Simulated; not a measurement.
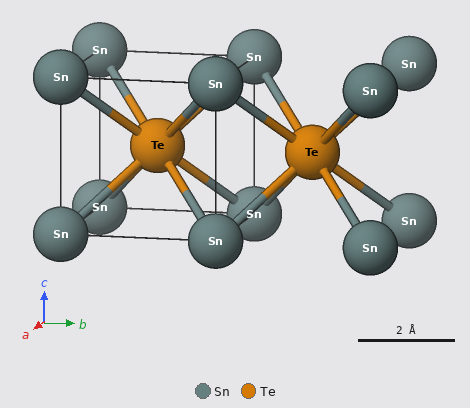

**Figure 1.** The starting structure (ball-and-stick view of the cell of the calculation, repeated 1 × 2 × 1, seen slightly off an axis).

SnTe: geometry relaxation (part 1 of 2)

- system: SnTe (2 atoms in the cell)
- method: DFT, PBE, PAW with the program's default frozen-core files, scalar-relativistic, no spin polarisation

The structure was built on a prototype by a generator; it need not be a known phase. It belongs to a series of runs on one base structure; here: cell relaxed at zero pressure.

Input file
```yaml
crystal:
  lattice:
    - [3.3389729242, 0.0, 0.0]
    - [0.0, 3.3389729242, 0.0]
    - [0.0, 0.0, 3.3389729242]
  atoms:
    - { symbol: Sn, position: [0.0, 0.0, 0.0] }
    - { symbol: Te, position: [0.5, 0.5, 0.5] }
kpoints:
  mp_grid: { grid: [13, 13, 13] }
scf:
  occupations: { method: fermi_dirac, width: 0.05 }
hamiltonian:
  xc: pbe
  pseudopotentials: { kind: paw }
output:
  forces: true
  stress: true
  write_density: true
  write_potential: true
  elf: true
  volumetric_format: npy
relax:
  f_tol: 0.005
  max_steps: 40
  cell: {}
```

Hardware: 1 thread of Arm Neoverse V2, 24 GiB of memory available, shared host.

Launched with:
```bash
dft run input.yaml --threads 1 --pin off --max-ram 2048MiB --backend cpu --events-out ev --progress --plain --runs-dir out
```

Log
```
Engine: dft, aarch64-unknown-linux-gnu
Pseudopotentials: kind: paw
Pseudopotential: Sn, paw, valence charge 14, recommended cutoff 420 eV (normal), Sn.paw
Pseudopotential: Te, paw, valence charge 16, recommended cutoff 420 eV (normal), Te.paw
Functional definition: PBE
  parameter kappa = 0.804
  parameter beta = 0.06672455060314922
  exchange = pbe_x(kappa = kappa, mu = beta*pi^2/3)
  correlation = pbe_c(beta = beta)
Crystal: 2 atoms, lattice volume = 37.225 Å³
Basis set: ecut = 420 eV, 739 PW (Γ), exchange–correlation on 48×48×48 points (8 copies of the dense FFT grid, shifted against one another)
Bands: 19, of which v1, the nominal top of the filled ones, is band 15 counted from 1 (14 counted from 0)
Symmetry: 48 space group operations
Space group: Pm-3m (ITA 221), of the structure as read, at distance tolerance 3.3e-5 Å
k-points: 84 of 2197
Non-local potential: Sn, projectors of the file, l = 0: 2, l = 1: 2, l = 2: 2, l = 3: 2
Non-local potential: Te, projectors of the file, l = 0: 2, l = 1: 2, l = 2: 2, l = 3: 2
PAW form: soft (Blöchl's): semilocal exchange-correlation on the pseudo side does not see the compensation charge
PAW one-centre angular grid: Sn, 590 points (default); XC on 64 Gauss nodes
PAW one-centre angular grid: Te, 590 points (default); XC on 64 Gauss nodes
Initial density: superposition of atomic densities (neutral atoms: chi_scale 0, normalization atom), corrected by the library's trained network
Initial wavefunctions: pseudopotential atomic-orbital guess
Functional: x = pbe(κ = 0.804, μ = 0.2195149727645171), c = pbe(β = 0.06672455060314922)
SCF iter   1: F=—  HF=-13001.838918 eV  |F-HF|=—  |Δ(HF+E_count)|=         —  Δρ=4.35e-3  dr2=9.01e-3  ethr=1.77e-3  ⟨swp⟩=5.9  Hψ=8048  notcnv=0
preconditioner: auto → none  [metal: Δε(μ)=0.054 eV  Ē_g=18.820 eV  σ=0.050 eV  W_gap=0.26  n_scr=6 (ndim 8)  ℏωp=27.2 eV  f_vac=0.000  D(μ)=0.97/eV (n_scr^D=6)  sad-step TF]
SCF iter   2: F=—  HF=-13001.836313 eV  |F-HF|=—  |Δ(HF+E_count)|=   2.60e-3  Δρ=2.52e-3  dr2=3.19e-3  ethr=3.00e-5  ⟨swp⟩=2.3  Hψ=3225  notcnv=0
SCF iter   3: F=—  HF=-13001.835637 eV  |F-HF|=—  |Δ(HF+E_count)|=   6.76e-4  Δρ=8.78e-4  dr2=2.19e-4  ethr=1.06e-5  ⟨swp⟩=2.6  Hψ=2552  notcnv=0
SCF iter   4: F=—  HF=-13001.835486 eV  |F-HF|=—  |Δ(HF+E_count)|=   1.50e-4  Δρ=2.05e-4  dr2=8.86e-6  ethr=7.31e-7  ⟨swp⟩=2.1  Hψ=2691  notcnv=0
SCF iter   5: F=—  HF=-13001.835474 eV  |F-HF|=—  |Δ(HF+E_count)|=   1.21e-5  Δρ=4.49e-5  dr2=8.17e-7  ethr=2.95e-8  ⟨swp⟩=2.0  Hψ=2851  notcnv=0
SCF iter   6: F=-13001.835474 eV  HF=-13001.835474 eV  |F-HF|=7.34e-8  |Δ(HF+E_count)|=   1.78e-7  Δρ=1.32e-5  dr2=5.43e-8  ethr=3.33e-10  ⟨swp⟩=8.7  Hψ=9668  notcnv=0
SCF 1 converged in 6 iterations: F = -13001.835474 eV  dr2 = 5.43e-8
  greatest PAW one-centre occupation: 0.998 electrons in one spin orbital (limit 2), on the Te atom at site 1 (counted from 0), in its partial waves of l = 2
relax step   1: F+E_penalty+E_count = -13001.83547398 eV  Δ(F+E_penalty+E_count) = +0.000e0 eV  max|allowed force component| = 7.889e-31 eV/Å  Δτ_max = 0.0000 Å  P = +56.599 GPa  Ω = 37.225 Å³  (6 SCF iters, dr2 threshold 1.00e-7 eV, accepted)
Crystal: 2 atoms, lattice volume = 42.939 Å³
Basis set: ecut = 420 eV, 847 PW (Γ), exchange–correlation on 48×48×48 points (8 copies of the dense FFT grid, shifted against one another)
Initial density: handed on by an earlier stage of this run
Initial wavefunctions: those handed on with the density
iter 1 solved again at ethr=2.95e-5 eV; its pass at ethr=3.10e-3 eV (dr2=8.86e-3 eV) is discarded
SCF iter   1: F=—  HF=-13003.276200 eV  |F-HF|=—  |Δ(HF+E_count)|=         —  Δρ=4.34e-3  dr2=8.91e-3  ethr=2.95e-5  ⟨swp⟩=1.3  Hψ=10862  notcnv=0
preconditioner: auto → Kerker (q_TF=auto, 2.570 Å⁻¹)  [metal: Δε(μ)=0.038 eV  Ē_g=18.121 eV  σ=0.050 eV  W_gap=0.18  n_scr=18 (ndim 8)  ℏωp=25.3 eV  f_vac=0.000  D(μ)=0.90/eV (n_scr^D=6)]
SCF iter   2: F=—  HF=-13003.275697 eV  |F-HF|=—  |Δ(HF+E_count)|=   5.03e-4  Δρ=2.71e-3  dr2=3.50e-3  ethr=2.95e-5  ⟨swp⟩=1.0  Hψ=1596  notcnv=0
SCF iter   3: F=—  HF=-13003.275319 eV  |F-HF|=—  |Δ(HF+E_count)|=   3.79e-4  Δρ=2.94e-4  dr2=2.25e-5  ethr=1.17e-5  ⟨swp⟩=2.0  Hψ=1933  notcnv=0
SCF iter   4: F=—  HF=-13003.275299 eV  |F-HF|=—  |Δ(HF+E_count)|=   2.02e-5  Δρ=7.53e-5  dr2=1.91e-6  ethr=7.49e-8  ⟨swp⟩=2.2  Hψ=2556  notcnv=0
SCF iter   5: F=-13003.275299 eV  HF=-13003.275299 eV  |F-HF|=2.58e-8  |Δ(HF+E_count)|=   5.29e-7  Δρ=1.53e-5  dr2=1.01e-7  ethr=6.67e-10  ⟨swp⟩=8.8  Hψ=10004  notcnv=0
SCF 2 converged in 5 iterations: F = -13003.275299 eV  dr2 = 1.01e-7
relax step   2: F+E_penalty+E_count = -13003.27529902 eV  Δ(F+E_penalty+E_count) = -1.440e0 eV  max|allowed force component| = 1.249e-30 eV/Å  Δτ_max = 0.0000 Å  P = +27.476 GPa  Ω = 42.939 Å³  energy of the carried Pulay correction = -3.333e-3 eV  (5 SCF iters, dr2 threshold 2.00e-7 eV, accepted)
Crystal: 2 atoms, lattice volume = 49.210 Å³
Basis set: ecut = 420 eV, 949 PW (Γ), exchange–correlation on 48×48×48 points (8 copies of the dense FFT grid, shifted against one another)
iter 1 solved again at ethr=3.52e-5 eV; its pass at ethr=3.10e-3 eV (dr2=1.06e-2 eV) is discarded
SCF iter   1: F=—  HF=-13003.989143 eV  |F-HF|=—  |Δ(HF+E_count)|=         —  Δρ=3.75e-3  dr2=1.06e-2  ethr=3.52e-5  ⟨swp⟩=1.4  Hψ=11146  notcnv=0
preconditioner: auto → Kerker (q_TF=auto, 2.512 Å⁻¹)  [metal: Δε(μ)=0.033 eV  Ē_g=17.512 eV  σ=0.050 eV  W_gap=0.16  n_scr=18 (ndim 8)  ℏωp=23.7 eV  f_vac=0.000  D(μ)=0.99/eV (n_scr^D=6)]
SCF iter   2: F=—  HF=-13003.988040 eV  |F-HF|=—  |Δ(HF+E_count)|=   1.10e-3  Δρ=2.28e-3  dr2=3.90e-3  ethr=3.52e-5  ⟨swp⟩=1.0  Hψ=1597  notcnv=0
SCF iter   3: F=—  HF=-13003.987501 eV  |F-HF|=—  |Δ(HF+E_count)|=   5.38e-4  Δρ=3.54e-4  dr2=4.63e-5  ethr=1.30e-5  ⟨swp⟩=2.0  Hψ=1888  notcnv=0
SCF iter   4: F=—  HF=-13003.987493 eV  |F-HF|=—  |Δ(HF+E_count)|=   8.26e-6  Δρ=1.07e-4  dr2=5.73e-6  ethr=1.54e-7  ⟨swp⟩=2.7  Hψ=2640  notcnv=0
SCF iter   5: F=—  HF=-13003.987494 eV  |F-HF|=—  |Δ(HF+E_count)|=   8.84e-7  Δρ=2.22e-5  dr2=3.28e-7  ethr=1.91e-8  ⟨swp⟩=2.9  Hψ=2861  notcnv=0
SCF iter   6: F=-13003.987494 eV  HF=-13003.987494 eV  |F-HF|=1.02e-8  |Δ(HF+E_count)|=   4.70e-8  Δρ=5.15e-6  dr2=1.60e-8  ethr=6.67e-10  ⟨swp⟩=8.9  Hψ=9701  notcnv=0
SCF 3 converged in 6 iterations: F = -13003.987494 eV  dr2 = 1.60e-8
relax step   3: F+E_penalty+E_count = -13003.98749392 eV  Δ(F+E_penalty+E_count) = -7.122e-1 eV  max|allowed force component| = 3.008e-30 eV/Å  Δτ_max = 0.0000 Å  P = +10.830 GPa  Ω = 49.210 Å³  energy of the carried Pulay correction = -6.489e-3 eV  (6 SCF iters, dr2 threshold 2.00e-7 eV, accepted)
Crystal: 2 atoms, lattice volume = 54.360 Å³
Basis set: ecut = 420 eV, 1045 PW (Γ), exchange–correlation on 48×48×48 points (8 copies of the dense FFT grid, shifted against one another)
iter 1 solved again at ethr=3.53e-5 eV; its pass at ethr=3.10e-3 eV (dr2=1.06e-2 eV) is discarded
SCF iter   1: F=—  HF=-13004.201839 eV  |F-HF|=—  |Δ(HF+E_count)|=         —  Δρ=3.15e-3  dr2=1.04e-2  ethr=3.53e-5  ⟨swp⟩=1.5  Hψ=10934  notcnv=0
preconditioner: auto → Kerker (q_TF=auto, 2.471 Å⁻¹)  [metal: Δε(μ)=0.041 eV  Ē_g=17.130 eV  σ=0.050 eV  W_gap=0.20  n_scr=18 (ndim 8)  ℏωp=22.5 eV  f_vac=0.000  D(μ)=1.33/eV (n_scr^D=6)]
SCF iter   2: F=—  HF=-13004.200316 eV  |F-HF|=—  |Δ(HF+E_count)|=   1.52e-3  Δρ=1.81e-3  dr2=3.51e-3  ethr=3.48e-5  ⟨swp⟩=1.0  Hψ=1598  notcnv=0
SCF iter   3: F=—  HF=-13004.199612 eV  |F-HF|=—  |Δ(HF+E_count)|=   7.04e-4  Δρ=3.11e-4  dr2=4.40e-5  ethr=1.17e-5  ⟨swp⟩=2.0  Hψ=1850  notcnv=0
SCF iter   4: F=—  HF=-13004.199607 eV  |F-HF|=—  |Δ(HF+E_count)|=   5.45e-6  Δρ=9.54e-5  dr2=5.60e-6  ethr=1.47e-7  ⟨swp⟩=2.9  Hψ=2930  notcnv=0
SCF iter   5: F=—  HF=-13004.199607 eV  |F-HF|=—  |Δ(HF+E_count)|=   5.32e-7  Δρ=2.29e-5  dr2=3.90e-7  ethr=1.87e-8  ⟨swp⟩=2.1  Hψ=2643  notcnv=0
SCF iter   6: F=-13004.199607 eV  HF=-13004.199607 eV  |F-HF|=1.48e-8  |Δ(HF+E_count)|=   1.12e-8  Δρ=5.29e-6  dr2=1.98e-8  ethr=6.67e-10  ⟨swp⟩=8.9  Hψ=10723  notcnv=0
SCF 4 converged in 6 iterations: F = -13004.199607 eV  dr2 = 1.98e-8
relax step   4: F+E_penalty+E_count = -13004.19960711 eV  Δ(F+E_penalty+E_count) = -2.121e-1 eV  max|allowed force component| = 3.550e-30 eV/Å  Δτ_max = 0.0000 Å  P = +3.048 GPa  Ω = 54.360 Å³  energy of the carried Pulay correction = -8.764e-3 eV  (6 SCF iters, dr2 threshold 2.00e-7 eV, accepted)
Crystal: 2 atoms, lattice volume = 56.681 Å³
Basis set: ecut = 420 eV, 1141 PW (Γ), exchange–correlation on 48×48×48 points (8 copies of the dense FFT grid, shifted against one another)
iter 1 solved again at ethr=1.05e-5 eV; its pass at ethr=3.10e-3 eV (dr2=3.15e-3 eV) is discarded
SCF iter   1: F=—  HF=-13004.224128 eV  |F-HF|=—  |Δ(HF+E_count)|=         —  Δρ=1.58e-3  dr2=3.07e-3  ethr=1.05e-5  ⟨swp⟩=2.0  Hψ=10460  notcnv=0
preconditioner: auto → Kerker (q_TF=auto, 2.454 Å⁻¹)  [metal: Δε(μ)=0.017 eV  Ē_g=16.994 eV  σ=0.050 eV  W_gap=0.08  n_scr=18 (ndim 8)  ℏωp=22.1 eV  f_vac=0.000  D(μ)=1.49/eV (n_scr^D=6)]
SCF iter   2: F=—  HF=-13004.223625 eV  |F-HF|=—  |Δ(HF+E_count)|=   5.04e-4  Δρ=8.75e-4  dr2=9.99e-4  ethr=1.02e-5  ⟨swp⟩=1.0  Hψ=1600  notcnv=0
SCF iter   3: F=—  HF=-13004.223404 eV  |F-HF|=—  |Δ(HF+E_count)|=   2.21e-4  Δρ=1.51e-4  dr2=1.11e-5  ethr=3.33e-6  ⟨swp⟩=2.0  Hψ=1879  notcnv=0
SCF iter   4: F=—  HF=-13004.223381 eV  |F-HF|=—  |Δ(HF+E_count)|=   2.25e-5  Δρ=4.40e-5  dr2=1.36e-6  ethr=3.69e-8  ⟨swp⟩=2.4  Hψ=2231  notcnv=0
SCF iter   5: F=-13004.223382 eV  HF=-13004.223382 eV  |F-HF|=4.38e-8  |Δ(HF+E_count)|=   2.96e-7  Δρ=1.15e-5  dr2=8.30e-8  ethr=6.67e-10  ⟨swp⟩=8.9  Hψ=10377  notcnv=0
SCF 5 converged in 5 iterations: F = -13004.223382 eV  dr2 = 8.30e-8
  greatest PAW one-centre occupation: 0.999 electrons in one spin orbital (limit 2), on the Te atom at site 1 (counted from 0), in its partial waves of l = 2
relax step   5: F+E_penalty+E_count = -13004.22338154 eV  Δ(F+E_penalty+E_count) = -2.377e-2 eV  max|allowed force component| = 1.643e-30 eV/Å  Δτ_max = 0.0000 Å  P = +0.424 GPa  Ω = 56.681 Å³  energy of the carried Pulay correction = -9.710e-3 eV  (5 SCF iters, dr2 threshold 2.00e-7 eV, accepted)
Crystal: 2 atoms, lattice volume = 57.091 Å³
iter 1 solved again at ethr=3.88e-7 eV; its pass at ethr=3.10e-3 eV (dr2=1.16e-4 eV) is discarded
SCF iter   1: F=—  HF=-13004.223800 eV  |F-HF|=—  |Δ(HF+E_count)|=         —  Δρ=2.84e-4  dr2=1.00e-4  ethr=3.88e-7  ⟨swp⟩=2.5  Hψ=9351  notcnv=0
preconditioner: auto → Kerker (q_TF=auto, 2.451 Å⁻¹)  [metal: Δε(μ)=0.033 eV  Ē_g=16.978 eV  σ=0.050 eV  W_gap=0.16  n_scr=18 (ndim 8)  ℏωp=22.0 eV  f_vac=0.000  D(μ)=1.53/eV (n_scr^D=6)]
SCF iter   2: F=—  HF=-13004.223755 eV  |F-HF|=—  |Δ(HF+E_count)|=   4.51e-5  Δρ=1.54e-4  dr2=3.18e-5  ethr=3.34e-7  ⟨swp⟩=1.0  Hψ=1601  notcnv=0
SCF iter   3: F=—  HF=-13004.223748 eV  |F-HF|=—  |Δ(HF+E_count)|=   7.10e-6  Δρ=2.72e-5  dr2=3.87e-7  ethr=1.06e-7  ⟨swp⟩=2.0  Hψ=1853  notcnv=0
SCF iter   4: F=-13004.223748 eV  HF=-13004.223748 eV  |F-HF|=9.75e-9  |Δ(HF+E_count)|=   1.48e-7  Δρ=1.04e-5  dr2=6.18e-8  ethr=6.67e-10  ⟨swp⟩=8.9  Hψ=10112  notcnv=0
SCF 6 converged in 4 iterations: F = -13004.223748 eV  dr2 = 6.18e-8
relax step   6: F+E_penalty+E_count = -13004.22374827 eV  Δ(F+E_penalty+E_count) = -3.667e-4 eV  max|allowed force component| = 1.689e-29 eV/Å  Δτ_max = 0.0000 Å  P = -0.009 GPa  Ω = 57.091 Å³  energy of the carried Pulay correction = -9.872e-3 eV  (4 SCF iters, dr2 threshold 2.00e-7 eV, accepted)
Basis set: ecut = 420 eV, 1141 PW (Γ), exchange–correlation on 54×54×54 points (8 copies of the dense FFT grid, shifted against one another)
Initial wavefunctions: pseudopotential atomic-orbital guess (no wavefunctions were taken with the density)
iter 1 solved again at ethr=9.59e-7 eV; its pass at ethr=3.10e-3 eV (dr2=2.88e-4 eV) is discarded
SCF iter   1: F=—  HF=-13004.258014 eV  |F-HF|=—  |Δ(HF+E_count)|=         —  Δρ=1.16e-3  dr2=1.26e-4  ethr=9.59e-7  ⟨swp⟩=2.8  Hψ=11938  notcnv=0
preconditioner: auto → Kerker (q_TF=auto, 2.451 Å⁻¹)  [metal: Δε(μ)=0.034 eV  Ē_g=16.979 eV  σ=0.050 eV  W_gap=0.17  n_scr=18 (ndim 8)  ℏωp=22.0 eV  f_vac=0.000  D(μ)=1.53/eV (n_scr^D=6)]
SCF iter   2: F=—  HF=-13004.260200 eV  |F-HF|=—  |Δ(HF+E_count)|=   2.19e-3  Δρ=5.61e-4  dr2=2.30e-5  ethr=4.19e-7  ⟨swp⟩=2.0  Hψ=2858  notcnv=0
SCF iter   3: F=—  HF=-13004.260987 eV  |F-HF|=—  |Δ(HF+E_count)|=   7.88e-4  Δρ=1.27e-4  dr2=2.38e-6  ethr=7.67e-8  ⟨swp⟩=2.0  Hψ=2862  notcnv=0
SCF iter   4: F=—  HF=-13004.261021 eV  |F-HF|=—  |Δ(HF+E_count)|=   3.37e-5  Δρ=1.02e-5  dr2=4.64e-8  ethr=7.94e-9  ⟨swp⟩=2.0  Hψ=2026  notcnv=0
SCF iter   5: F=—  HF=-13004.261021 eV  |F-HF|=—  |Δ(HF+E_count)|=   7.41e-8  Δρ=1.41e-6  dr2=2.31e-9  ethr=1.55e-10  ⟨swp⟩=3.0  Hψ=2677  notcnv=0
SCF iter   6: F=—  HF=-13004.261021 eV  |F-HF|=—  |Δ(HF+E_count)|=  1.24e-10  Δρ=5.91e-7  dr2=1.22e-10  ethr=7.69e-12  ⟨swp⟩=2.0  Hψ=2442  notcnv=0
SCF iter   7: F=-13004.261021 eV  HF=-13004.261021 eV  |F-HF|=7.28e-12  |Δ(HF+E_count)|=    0.00e0  Δρ=1.93e-7  dr2=1.98e-11  ethr=1.00e-12  ⟨swp⟩=6.7  Hψ=7395  notcnv=0
SCF 7 converged in 7 iterations: F = -13004.261021 eV  dr2 = 1.98e-11
relax step   7: F+E_penalty+E_count = -13004.26102089 eV  Δ(F+E_penalty+E_count) = -3.727e-2 eV  max|allowed force component| = 1.759e-29 eV/Å  Δτ_max = 0.0000 Å  P = +1.271 GPa  Ω = 57.091 Å³  stress off target by 1.27e0 GPa  SCF on the basis re-selected at this cell (its energy is not comparable with the rows above)  (7 SCF iters)
basis re-selected at this cell: Δ(F+E_penalty+E_count) = -3.727e-2 eV, ΔP = +1.280 GPa vs the last step (what re-selecting the basis moved, of the pressure what is left beyond the Pulay correction that the steps carried, after the strain that the cell walked since its last selection, with what the two solves' SCF thresholds leave and, on support functions, any second-order correction that the steps lacked; it is no measure of the basis error at this ecutwfc). The dense FFT grid was sized anew with the basis: this SCF ran on 27×27×27 points, the steps before it on 24×24×24, so part of this shift can come from that change (see relax.cell in the input reference). This SCF's stress stands 1.27e0 GPa from its target on what of the cell is left free (relax.cell.stress_tol is 5.00e-2 GPa) and its largest allowed force component is 1.76e-29 eV/Å (relax.f_tol is 5.00e-3 eV/Å): not within both, so this SCF does not close the relaxation
Crystal: 2 atoms, lattice volume = 58.310 Å³
iter 1 solved again at ethr=2.66e-6 eV; its pass at ethr=3.10e-3 eV (dr2=7.99e-4 eV) is discarded
SCF iter   1: F=—  HF=-13004.267076 eV  |F-HF|=—  |Δ(HF+E_count)|=         —  Δρ=7.17e-4  dr2=7.95e-4  ethr=2.66e-6  ⟨swp⟩=2.0  Hψ=10779  notcnv=0
preconditioner: auto → Kerker (q_TF=auto, 2.442 Å⁻¹)  [metal: Δε(μ)=0.016 eV  Ē_g=16.908 eV  σ=0.050 eV  W_gap=0.08  n_scr=18 (ndim 8)  ℏωp=21.7 eV  f_vac=0.000  D(μ)=1.51/eV (n_scr^D=6)]
SCF iter   2: F=—  HF=-13004.266942 eV  |F-HF|=—  |Δ(HF+E_count)|=   1.34e-4  Δρ=3.99e-4  dr2=2.49e-4  ethr=2.65e-6  ⟨swp⟩=1.0  Hψ=1600  notcnv=0
SCF iter   3: F=—  HF=-13004.266888 eV  |F-HF|=—  |Δ(HF+E_count)|=   5.35e-5  Δρ=7.55e-5  dr2=3.08e-6  ethr=8.30e-7  ⟨swp⟩=2.0  Hψ=1892  notcnv=0
SCF iter   4: F=—  HF=-13004.266920 eV  |F-HF|=—  |Δ(HF+E_count)|=   3.19e-5  Δρ=2.59e-5  dr2=5.03e-7  ethr=6.67e-10  ⟨swp⟩=9.8  Hψ=10851  notcnv=0
SCF iter   5: F=-13004.266920 eV  HF=-13004.266920 eV  |F-HF|=1.22e-8  |Δ(HF+E_count)|=   7.97e-8  Δρ=5.54e-6  dr2=2.67e-8  ethr=6.67e-10  ⟨swp⟩=9.0  Hψ=9775  notcnv=0
SCF 8 converged in 5 iterations: F = -13004.266920 eV  dr2 = 2.67e-8
relax step   8: F+E_penalty+E_count = -13004.26692040 eV  Δ(F+E_penalty+E_count) = -5.900e-3 eV  max|allowed force component| = 9.861e-31 eV/Å  Δτ_max = 0.0000 Å  P = +0.357 GPa  Ω = 58.310 Å³  energy of the carried Pulay correction = -2.358e-4 eV  (5 SCF iters, dr2 threshold 2.00e-7 eV, accepted)
Crystal: 2 atoms, lattice volume = 58.801 Å³
Basis set: ecut = 420 eV, 1189 PW (Γ), exchange–correlation on 54×54×54 points (8 copies of the dense FFT grid, shifted against one another)
iter 1 solved again at ethr=5.33e-7 eV; its pass at ethr=3.10e-3 eV (dr2=1.60e-4 eV) is discarded
```

Run time: the run behind this (2 atoms in its input) took 33 s (wall time) on one thread of Arm Neoverse V2. The machine was shared, and the program was a development build.
